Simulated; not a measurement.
**Quasiparticle gap of PtS2/PtS2 (1T bilayer)**

How far does one-shot GW move the PBE gap of PtS2/PtS2 (1T bilayer)?

Calculated with an electronic-structure code; PBE, then G0W0 on it, plane waves, PAW.

### Step 1. Set-up

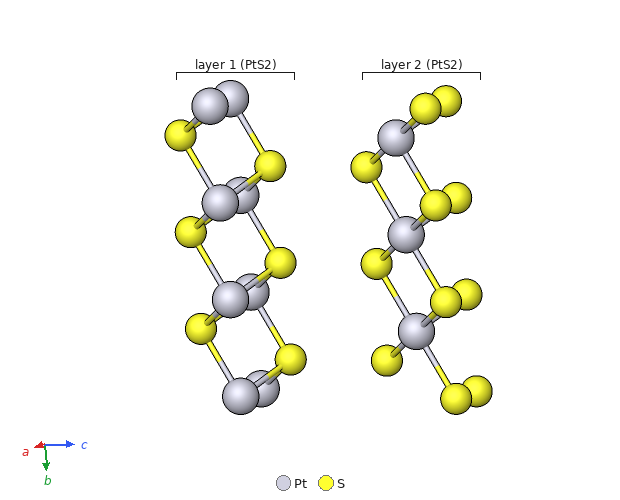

The cell as given, from the side, with the c axis across the page (platinum light grey, sulfur yellow). 1×3×1 cells are drawn. Bonds to atoms that aren't drawn are left out. Some periodic images of atoms are drawn too.

The cell holds 6 atoms: 2 Pt and 4 S. Its edges and angles: a = 3.570 Å, b = 3.570 Å, c = 43.100 Å, α = 90.0°, β = 90.0°, γ = 120.0°. Regions: layer 1 (PtS2), 3 atoms (1 Pt and 2 S); layer 2 (PtS2), 3 atoms (1 Pt and 2 S). Vacuum lies along c.

The start is a generated structure, not a measured one. At the settings of the band run the largest force is still 0.08 eV/Å. Spin-orbit coupling is left out unless a step names it. The Coulomb interaction is cut off across the vacuum.

### Step 2. Relaxation

The structure is relaxed first.

This step: DFT, PBE-D3(BJ), plane waves, PAW; PAW set soft_1.

input.yaml

```yaml
crystal:
  lattice:
    - [3.57, 0.0, 0.0]
    - [-1.785, 3.0917106915, 0.0]
    - [0.0, 0.0, 43.1]
  atoms:
    - { symbol: Pt, position: [0.0, 0.0, 0.4364269142] }
    - { symbol: S, position: [0.3333333333, 0.6666666667, 0.4651972158] }
    - { symbol: S, position: [0.6666666667, 0.3333333333, 0.4076566125] }
    - { symbol: Pt, position: [0.6666666667, 0.3333333333, 0.5635730858] }
    - { symbol: S, position: [0.0, 0.0, 0.5923433875] }
    - { symbol: S, position: [0.3333333333, 0.6666666667, 0.5348027842] }
  periodic: [true, true, false]
kpoints:
  mp_grid: { grid: [9, 9, 1] }
hamiltonian:
  xc: pbe
  dispersion: d3bj
  pseudopotentials: { kind: paw, paw: { folder: soft_1 } }
scf:
  occupations: { method: fermi_dirac, width: 0.02 }
relax:
  f_tol: 0.01
  max_steps: 100
  cell: {}
```

Launch:

```sh
$ dft run input.yaml --threads 4 --pin off --max-ram 17510MiB --backend cpu --events-out ev --progress --plain --runs-dir out
```

Numbers of over 12 decimals in the logs are rounded to 6 here.

The log of the run:

```text
Engine: dft, aarch64-unknown-linux-gnu
Pseudopotentials: kind: paw
Pseudopotential: Pt, paw, valence charge 18, recommended cutoff 420 eV (normal), soft_1/Pt.paw
Pseudopotential: S, paw, valence charge 6, recommended cutoff 420 eV (normal), soft_1/S.paw
Functional definition: PBE
  parameter kappa = 0.804
  parameter beta = 0.066725
  exchange = pbe_x(kappa = kappa, mu = beta*pi^2/3)
  correlation = pbe_c(beta = beta)
Crystal: 6 atoms, lattice volume = 475.712 Å³
Basis set: ecut = 420 eV, 9151 PW (Γ), exchange–correlation on 48×48×600 points (8 copies of the dense FFT grid, shifted against one another)
Bands: 36, of which v1, the nominal top of the filled ones, is band 30 counted from 1 (29 counted from 0)
Symmetry: 12 space group operations
Space group: P-3m1 (ITA 164), of the structure as read, at distance tolerance 7.8e-5 Å
k-points: 12 of 81
Non-local potential: Pt, projectors of the file, l = 0: 3, l = 1: 2, l = 2: 2, l = 3: 1
Non-local potential: S, projectors of the file, l = 0: 2, l = 1: 2, l = 2: 1
PAW form: soft (Blöchl's): semilocal exchange-correlation on the pseudo side does not see the compensation charge
PAW one-centre angular grid: Pt, 590 points (default); XC on 64 Gauss nodes
PAW one-centre angular grid: S, 110 points (default); XC on 64 Gauss nodes
Initial density: superposition of atomic densities (neutral atoms: chi_scale 0, normalization atom)
Initial wavefunctions: pseudopotential atomic-orbital guess
Functional: x = pbe(κ = 0.804, μ = 0.219515), c = pbe(β = 0.066725)
SCF iter   1: F=—  HF=-28664.220113 eV  |F-HF|=—  |Δ(HF+E_count)|=         —  Δρ=4.90e-2  dr2=1.40e1  ethr=3.10e-3  ⟨swp⟩=18.8  Hψ=3598  notcnv=0
preconditioner: auto → Resta (q_TF=auto, 1.932 Å⁻¹)  ε∞=2.8  [insulator: Δε(μ)=1.197 eV  Ē_g=8.385 eV  σ=0.020 eV  W_gap=1.00  n_scr=26 (ndim 8)  ℏωp=11.3 eV  f_vac=0.730  D(μ)=0.00/eV (n_scr^D=0)  ε∞_Penn≈2.8  vacuum switching on, ρ_ref=5.1e-3 e/Å³]
SCF iter   2: F=—  HF=-28662.756357 eV  |F-HF|=—  |Δ(HF+E_count)|=    1.46e0  Δρ=2.69e-2  dr2=6.03e0  ethr=3.10e-3  ⟨swp⟩=4.7  Hψ=1435  notcnv=0  defer=24
SCF iter   3: F=—  HF=-28661.614243 eV  |F-HF|=—  |Δ(HF+E_count)|=    1.14e0  Δρ=1.04e-2  dr2=1.82e-1  ethr=3.10e-3  ⟨swp⟩=4.2  Hψ=1085  notcnv=0  defer=20
SCF iter   4: F=—  HF=-28661.619518 eV  |F-HF|=—  |Δ(HF+E_count)|=   5.27e-3  Δρ=2.39e-3  dr2=3.52e-2  ethr=3.04e-4  ⟨swp⟩=3.1  Hψ=1068  notcnv=0  defer=22
SCF iter   5: F=—  HF=-28661.613697 eV  |F-HF|=—  |Δ(HF+E_count)|=   5.82e-3  Δρ=6.76e-4  dr2=1.09e-2  ethr=5.87e-5  ⟨swp⟩=4.1  Hψ=981  notcnv=0  defer=22
SCF iter   6: F=—  HF=-28661.612881 eV  |F-HF|=—  |Δ(HF+E_count)|=   8.16e-4  Δρ=3.22e-4  dr2=1.48e-3  ethr=1.82e-5  ⟨swp⟩=3.1  Hψ=744  notcnv=0  defer=22
SCF iter   7: F=—  HF=-28661.612972 eV  |F-HF|=—  |Δ(HF+E_count)|=   9.13e-5  Δρ=1.69e-4  dr2=3.27e-4  ethr=2.47e-6  ⟨swp⟩=2.8  Hψ=805  notcnv=0  defer=22
SCF iter   8: F=—  HF=-28661.612955 eV  |F-HF|=—  |Δ(HF+E_count)|=   1.71e-5  Δρ=3.30e-5  dr2=6.53e-6  ethr=5.45e-7  ⟨swp⟩=3.4  Hψ=849  notcnv=0  defer=22
SCF iter   9: F=—  HF=-28661.612811 eV  |F-HF|=—  |Δ(HF+E_count)|=   1.44e-4  Δρ=1.26e-5  dr2=8.76e-7  ethr=1.09e-8  ⟨swp⟩=3.2  Hψ=1014  notcnv=0  defer=22
SCF iter  10: F=-28661.612812 eV  HF=-28661.612812 eV  |F-HF|=1.98e-8  |Δ(HF+E_count)|=   3.46e-7  Δρ=2.49e-6  dr2=3.86e-8  ethr=1.67e-10  ⟨swp⟩=5.4  Hψ=2686  notcnv=0
SCF 1 converged in 10 iterations: F = -28661.612812 eV  dr2 = 3.86e-8
  greatest PAW one-centre occupation: 1.000 electrons in one spin orbital (limit 2), on the Pt atom at site 3 (counted from 0), in its partial waves of l = 0
relax step   1: F+E_penalty+E_count = -28661.61281168 eV  Δ(F+E_penalty+E_count) = +0.000e0 eV  max|allowed force component| = 5.750e-1 eV/Å  Δτ_max = 0.0000 Å  P = -2.468 N/m  Ω = 475.712 Å³  fix = [c, alpha, beta]  reactions: c +0.000 N/m  (10 SCF iters, dr2 threshold 1.00e-7 eV, accepted)
[...]
relax step   2: F+E_penalty+E_count = -28661.69837683 eV  Δ(F+E_penalty+E_count) = -8.557e-2 eV  max|allowed force component| = 1.702e-1 eV/Å  Δτ_max = 0.1908 Å  P = -0.190 N/m  Ω = 473.751 Å³  energy of the carried Pulay correction = +1.251e-4 eV  fix = [c, alpha, beta]  reactions: c -0.000 N/m  (9 SCF iters, dr2 threshold 6.00e-7 eV, accepted)
[...]
relax step   3: F+E_penalty+E_count = -28661.70779383 eV  Δ(F+E_penalty+E_count) = -9.417e-3 eV  max|allowed force component| = 9.556e-2 eV/Å  Δτ_max = 0.0897 Å  P = -1.456 N/m  Ω = 472.346 Å³  energy of the carried Pulay correction = +2.150e-4 eV  fix = [c, alpha, beta]  reactions: c -0.000 N/m  (8 SCF iters, dr2 threshold 6.00e-7 eV, accepted)
[...]
relax step   4: F+E_penalty+E_count = -28661.71099903 eV  Δ(F+E_penalty+E_count) = -3.205e-3 eV  max|allowed force component| = 2.148e-2 eV/Å  Δτ_max = 0.0089 Å  P = -0.688 N/m  Ω = 470.633 Å³  energy of the carried Pulay correction = +3.250e-4 eV  fix = [c, alpha, beta]  reactions: c -0.000 N/m  (7 SCF iters, dr2 threshold 6.00e-7 eV, accepted)
[...]
relax step   5: F+E_penalty+E_count = -28661.71227641 eV  Δ(F+E_penalty+E_count) = -1.277e-3 eV  max|allowed force component| = 2.311e-3 eV/Å  Δτ_max = 0.0106 Å  P = -0.014 N/m  Ω = 468.220 Å³  energy of the carried Pulay correction = +4.807e-4 eV  fix = [c, alpha, beta]  reactions: c -0.000 N/m  (7 SCF iters, dr2 threshold 3.67e-7 eV, accepted)
[...]
relax step   6: F+E_penalty+E_count = -28661.71178057 eV  Δ(F+E_penalty+E_count) = +4.958e-4 eV  max|allowed force component| = 2.185e-3 eV/Å  Δτ_max = 0.0000 Å  P = -0.013 N/m  Ω = 468.220 Å³  fix = [c, alpha, beta]  reactions: c -0.000 N/m  stress off target by 1.34e-2 N/m on what of the cell is left free  SCF on the basis re-selected at this cell (its energy is not comparable with the rows above)  (8 SCF iters)
basis re-selected at this cell: Δ(F+E_penalty+E_count) = +4.958e-4 eV, ΔP = +0.001 N/m vs the last step (what re-selecting the basis moved, of the pressure what is left beyond the Pulay correction that the steps carried, after the strain that the cell walked since its last selection, with what the two solves' SCF thresholds leave and, on support functions, any second-order correction that the steps lacked; it is no m [...]
SCF converged after 8 iterations
Free energy (F): -28661.711781 eV
Harris-Foulkes:  -28661.711781 eV  (|F-HF|=1.46e-10)
Internal energy: -28661.711781 eV  (E = F + TS)
E sigma→0 (E₀):  -28661.711781 eV
Fermi energy:    -5.344925 eV
--- Per-component energies (eV) ---
  E_band       = -1616.089848
  E_kinetic    = 1611.231865
  E_local      = -222362.048574  (includes V_loc(G=0)·N_el)
  E_nonlocal   = 543.751296
  E_hartree    = 110067.741001
  E_xc         = -818.825827
  E_vxc        = -871.676072  (∫ρ·V_xc dr)
  E_paw        = -21400.812050  (= ΣΔE_a)
  E_vpaw       = -672.831809  (= ΣTr[D̂ρ^β])
  E_aug_tail   = 0.002232  (compensation charges beyond the density's cutoff)
  E_ewald      = 103699.126789
  E_disp       = -1.878513  (pairwise vdW)
  E_smearing   = -0.000000  (= −TS)
  E_closure    = 0.000000  (closes the sum)
  Σ components = -28661.711781   (vs F -28661.711781, Δ=0.00e0)
--- Forces (eV/Å), atoms counted from 1 ---
  atom   1  Pt    -0.00000000    -0.00000000     0.00029236
  atom   2  S     -0.00000000    -0.00000000    -0.00218470
  atom   3  S      0.00000000     0.00000000    -0.00049552
  atom   4  Pt     0.00000000     0.00000000    -0.00029236
  atom   5  S     -0.00000000    -0.00000000     0.00049552
  atom   6  S      0.00000000     0.00000000     0.00218470
  max |Σ_I F_I| component: 2.02e-17 eV/Å
--- 2D stress c σ (N/m, compression-positive) ---
       -0.013350      -0.000000      -0.000000
       -0.000000      -0.013350      -0.000000
       -0.000000      -0.000000      -0.000000
  P = ½ c Tr σ = -0.0134 N/m
--- Relaxed structure (5 steps of the walk, 5 accepted, 1 SCFs on fresh bases) ---
  F+E_penalty+E_count = -28661.71178057 eV   max|allowed force component| = 2.185e-3 eV/Å   (the final SCF, on the basis selected at the relaxed cell)
  cell:  # Å, volume = 468.2198 Å³
    - [3.541775, 0, 0]
    - [-1.770887, 3.067267, 0]
    - [0, 0, 43.1]
  atoms:
    - { symbol: Pt, position: [0, 0, 0.430784] }
    - { symbol: S, position: [0.333333, 0.666667, 0.459516] }
    - { symbol: S, position: [0.666667, 0.333333, 0.401971] }
    - { symbol: Pt, position: [0.666667, 0.333333, 0.569216] }
    - { symbol: S, position: [0, 0, 0.598029] }
    - { symbol: S, position: [0.333333, 0.666667, 0.540484] }
```

It took 19 s on 4 threads of Arm Neoverse V2, shared host; peak memory 0.83 GiB; 71 s of CPU time.

The steps of the relaxation:

```csv
step,energy less that of the first step (eV),largest force component (eV/Å),volume (Å³)
1,0.0000,0.5750,475.71
2,-0.0856,0.1702,473.75
3,-0.0950,0.0956,472.35
4,-0.0982,0.0215,470.63
5,-0.0995,0.0023,468.22
6*,-0.0990,0.0022,468.22
```

Relaxation steps marked * repeat the geometry before them on a plane-wave basis chosen anew for their cell, so energy and pressure can jump there.

The run keeps the 12 symmetry operations that it works with, so distortions that break them were not tested.

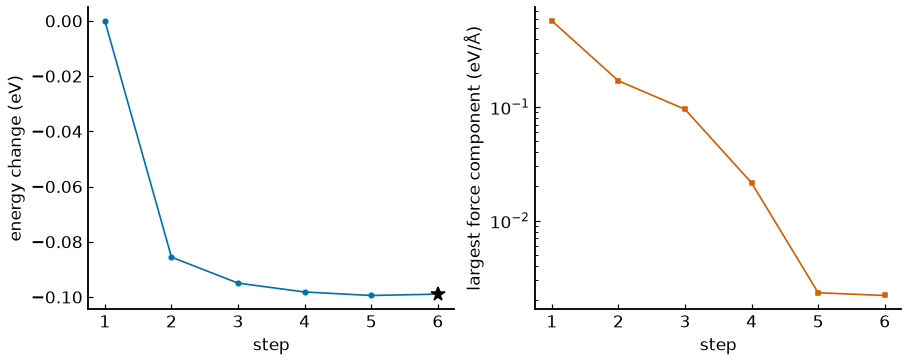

Energy and largest force along the relaxation. Stars mark steps on a basis chosen anew.

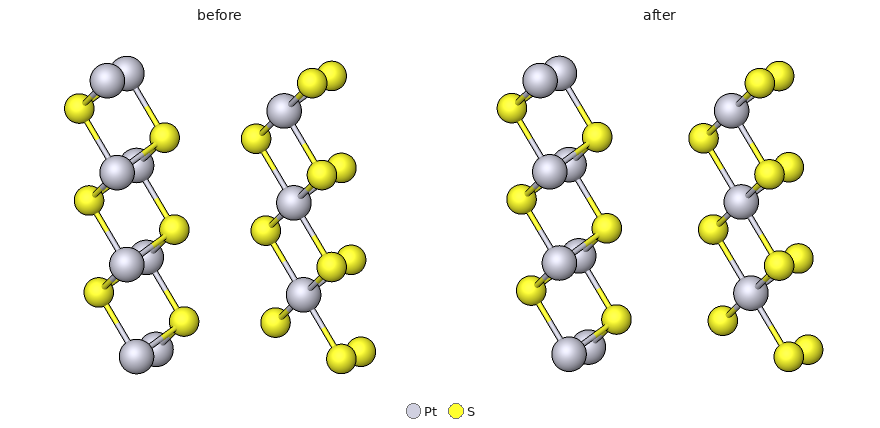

The structure before and after the relaxation, drawn at the same scale. Bonds to atoms that aren't drawn are left out.

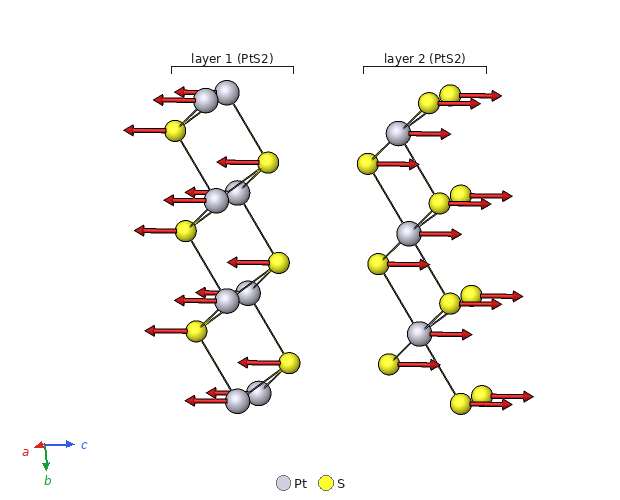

Displacements in the relaxation, exaggerated, measured against the changing cell; the longest in the cell stands for 0.25 Å. Bonds to atoms that aren't drawn are left out. 1×3×1 cells are drawn. Some periodic images of atoms are drawn too.

```csv
cell as run,before,after,change
a (Å),3.570,3.542,-0.8 %
b (Å),3.570,3.542,-0.8 %
```

The atoms that moved most (Å, along periodic axes as changes of fractional coordinates times the final cell, across vacuum about the mean position):

```csv
atom,dx,dy,dz,length
S5,0.000,0.000,0.245,0.245
S3,0.000,0.000,-0.245,0.245
S6,0.000,0.000,0.245,0.245
S2,0.000,0.000,-0.245,0.245
Pt1,0.000,0.000,-0.243,0.243
Pt4,0.000,0.000,0.243,0.243
```

The relaxed structure:

```xyz
6
Lattice="3.5418 0.0000 0.0000 -1.7709 3.0673 0.0000 0.0000 0.0000 43.1000" Properties=species:S:1:pos:R:3
Pt    0.0000    0.0000   18.5668
S     0.0000    2.0448   19.8052
S     1.7709    1.0224   17.3250
Pt    1.7709    1.0224   24.5332
S     0.0000    0.0000   25.7750
S     0.0000    2.0448   23.2948
```

### Step 3. Bands along the symmetry lines

Levels along a band path and on the mesh show where this functional puts the band edges.

This step: DFT, PBE, plane waves, PAW; PAW set soft_1.

The cell differs from the one that the last finished run ended in (c 43.100 → 40.100 Å).

input.yaml

```yaml
crystal:
  lattice:
    - [3.5417747364, 0.0, 0.0]
    - [-1.7708873682, 3.0672668962, 0.0]
    - [0.0, 0.0, 40.1]
  atoms:
    - { symbol: Pt, position: [0.0, 0.0, 0.4256054526] }
    - { symbol: S, position: [0.3333333333, 0.6666666667, 0.4564877211] }
    - { symbol: S, position: [0.6666666667, 0.3333333333, 0.3946375626] }
    - { symbol: Pt, position: [0.6666666667, 0.3333333333, 0.5743945474] }
    - { symbol: S, position: [0.0, 0.0, 0.6053624374] }
    - { symbol: S, position: [0.3333333333, 0.6666666667, 0.5435122789] }
  periodic: [true, true, false]
kpoints:
  mp_grid: { grid: [6, 6, 1] }
  band_path:
    path:
      - [0, 0, 0]
      - [0.5, 0, 0]
      - [0.3333333333333, 0.3333333333333, 0]
      - [0, 0, 0]
    npoints: 10
hamiltonian:
  xc: pbe
  pseudopotentials: { kind: paw, paw: { folder: soft_1 } }
scf:
  occupations: { method: fermi_dirac, width: 0.02 }
  n_extra_bands: 6
output:
  eigenvalues: true
  forces: true
  stress: true
  write_density: true
  write_potential: true
  elf: true
  volumetric_format: npy
```

The log of the run:

```text
[...]
Crystal: 6 atoms, lattice volume = 435.629 Å³
Basis set: ecut = 420 eV, 8445 PW (Γ), exchange–correlation on 48×48×540 points (8 copies of the dense FFT grid, shifted against one another)
Bands: 36, of which v1, the nominal top of the filled ones, is band 30 counted from 1 (29 counted from 0)
Symmetry: 12 space group operations
[...]
k-points: 7 of 36
[...]
SCF iter   1: F=—  HF=-28662.489962 eV  |F-HF|=—  |Δ(HF+E_count)|=         —  Δρ=5.14e-2  dr2=1.40e1  ethr=3.10e-3  ⟨swp⟩=18.1  Hψ=2047  notcnv=0
[...]
SCF iter  11: F=-28659.833868 eV  HF=-28659.833868 eV  |F-HF|=9.83e-9  |Δ(HF+E_count)|=   1.11e-8  Δρ=1.08e-6  dr2=1.38e-8  ethr=1.67e-10  ⟨swp⟩=30.4  Hψ=3053  notcnv=0
SCF 1 converged in 11 iterations: F = -28659.833868 eV  dr2 = 1.38e-8
[...]
NSCF: frozen V_eff on 31 k-points
SCF converged after 11 iterations
Free energy (F): -28659.833868 eV
[...]
Internal energy: -28659.833868 eV  (E = F + TS)
E sigma→0 (E₀):  -28659.833868 eV
Fermi energy:    -5.205673 eV
[...]
--- Forces (eV/Å), atoms counted from 1 ---
  atom   1  Pt     0.00000000    -0.00000000    -0.06156059
  atom   2  S      0.00000000     0.00000000    -0.02720561
  atom   3  S      0.00000000     0.00000000    -0.07521654
  atom   4  Pt     0.00000000     0.00000000     0.06156059
  atom   5  S      0.00000000    -0.00000000     0.07521654
  atom   6  S      0.00000000     0.00000000     0.02720561
  max |Σ_I F_I| component: 1.39e-17 eV/Å
--- 2D stress c σ (N/m, compression-positive) ---
        2.896201      -0.000000       0.000000
        0.000000       2.896201       0.000000
        0.000000       0.000000       0.000000
  P = ½ c Tr σ = 2.8962 N/m
--- Band table (eV; the first three rows and the last of 7) ---
  k-point 0: bands = [... 26 lower, -6.6283, -6.5803, -6.5803, -6.5316, -3.1539, -3.1539, -3.0694, -3.0694, ... 2 higher]
  k-point 1: bands = [... 26 lower, -6.5129, -6.4970, -6.4386, -6.0383, -4.3626, -4.1917, -3.4926, -3.4075, ... 2 higher]
  k-point 2: bands = [... 26 lower, -7.1937, -7.1580, -6.9473, -6.6044, -4.3133, -3.9474, -3.5401, -3.4416, ... 2 higher]
  k-point 6: bands = [... 26 lower, -7.2480, -7.0544, -7.0544, -6.8501, -4.2913, -4.1903, -4.1903, -4.0466, ... 2 higher]
```

It took 5.6 s on 4 threads; peak memory 0.78 GiB; 22 s of CPU time.

The column dr2 measures how far the density is from self-consistency, as an energy; F and HF (Harris–Foulkes) agree once it is small.

This step gave:

| Item | Value |
| --- | --- |
| filled bands | 30 |
| gap | 1.340 eV |
| valence top at | k = (0.100, 0.100, 0.000) |
| conduction bottom at | k = (0.250, 0.000, 0.000) |
| least direct gap | 1.493 eV |
| cell height | 40.1 Å |
| thickness between outer atoms | 8.450 Å |
| ionisation potential (top face) | 6.023 eV |
| electron affinity (top face) | 4.683 eV |

Over mesh and path the gap is 1.340 eV, from k = (0.100, 0.100, 0.000) to k = (0.250, 0.000, 0.000). The least direct gap found is 1.493 eV, at k = (0.200, 0.000, 0.000). On the 6×6×1 mesh alone the same run gives 1.676 eV, so that mesh misses an edge of PBE: 1.676 − 1.340 = +0.336 eV.

Electronic bands along the path, in eV, zero at the top of the highest nominally filled band:

```csv
point,band 27,band 28,band 29,band 30,band 31,band 32,band 33,band 34
Γ,-0.61,-0.56,-0.56,-0.51,2.87,2.87,2.95,2.95
M,-2.11,-1.98,-1.87,-1.56,2.45,2.63,2.67,2.74
K,-1.23,-1.03,-1.03,-0.83,1.73,1.83,1.83,1.98
Γ,-0.61,-0.56,-0.56,-0.51,2.87,2.87,2.95,2.95
```

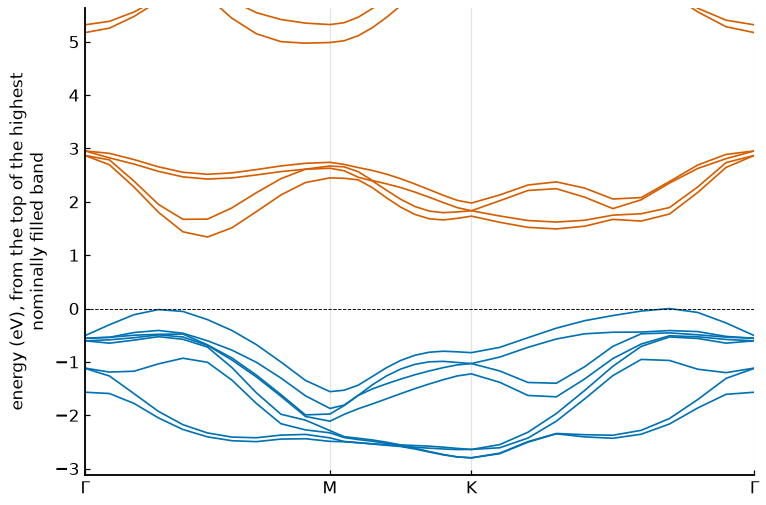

Electronic bands along the path; lines of filled and empty bands in two colours.

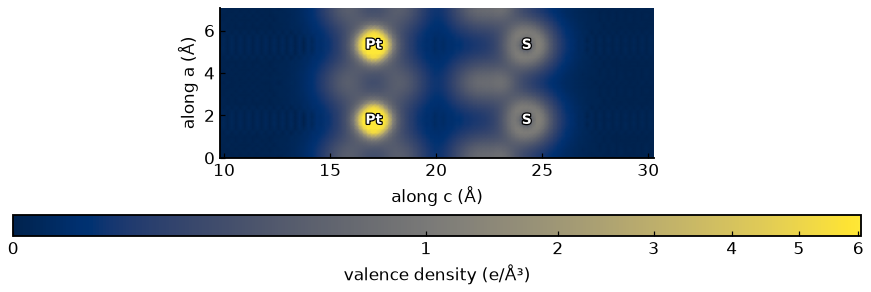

Valence density in the ca plane at fractional y = 0.000, with atoms of Pt and S within 0.2 Å of it. It is the smooth field of the valence electrons, not physical close to the nuclei. The map starts off the cell's origin, so that atoms lie inside it. The colour scale is stretched toward low values. The far vacuum is left out of the map.

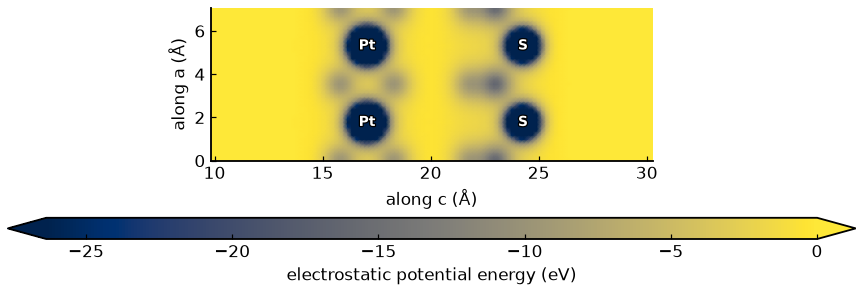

Electrostatic potential energy in the ca plane at fractional y = 0.000, with atoms of Pt and S within 0.2 Å of it. With pseudopotentials it is smooth inside the atoms' cores, unlike the true potential. The map starts off the cell's origin, so that atoms lie inside it. The far vacuum is left out of the map.

(Part 1 of 2 ends here.)

[Paths, hosts, dates, memory and timing lines, banners, echoed tables and standing remarks are left out of the program output.]

[Logs are printed without paths, hosts, clocks, repeated set-up lines and the standing remarks that a program may print on its own settings, such as how far it seeks lower states.]

[Runs of the session that timed out or met a known fault of the program may be left out.]

[Cells called generated may have been cut or substituted from an entry of the Crystallography Open Database or the Materials Project.]

[Hosts, paths, dates, database ids (printed as entryN), source tags and the programs' standing remarks are cut or masked in the printed files.]
